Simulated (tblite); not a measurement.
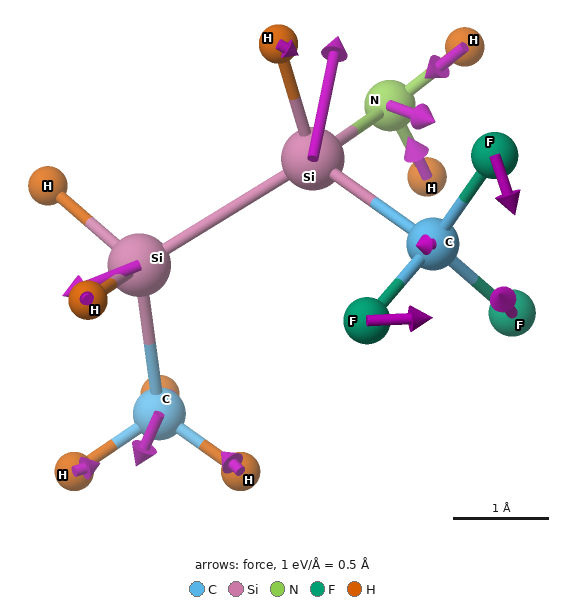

Starting geometry of C2H8F3NSi2 with the computed forces as purple arrows. Style: ball-and-stick. Shown from a free direction.

Theory: tblite, GFN2-xTB geometry optimisation, gas phase. 

Question: Is this structure relaxed? If not, where do the atoms go?

Answer: It isn't relaxed: the largest force vector, on a Si atom, is 3.23 eV/Å. The final displacements follow the starting forces only in part (cosine between the two patterns 0.33). The energy falls by 19.2 kcal/mol in 165 geometry steps. An H atom moves most after the best rigid fit: 1.33 Å. Largest moves by element: H 1.33 Å, F 1.01 Å, N 0.20 Å, Si 0.17 Å, C 0.16 Å. Among the contacts that change: Si–Si 2.191 → 2.313 Å, C–Si 1.875 → 1.948 Å, N–Si 1.780 → 1.718 Å, H–N 1.050 → 1.009 Å. Among the angles between lasting bonds that change: Si–N–H 108.4° → 120.9°, Si–Si–H 107.2° → 119.1°, N–Si–H 106.3° → 115.0°. Among other motions, groups turn about C–Si by about 40°. The run took 2.1 s on 1 thread of Arm Neoverse N1, on a shared host.
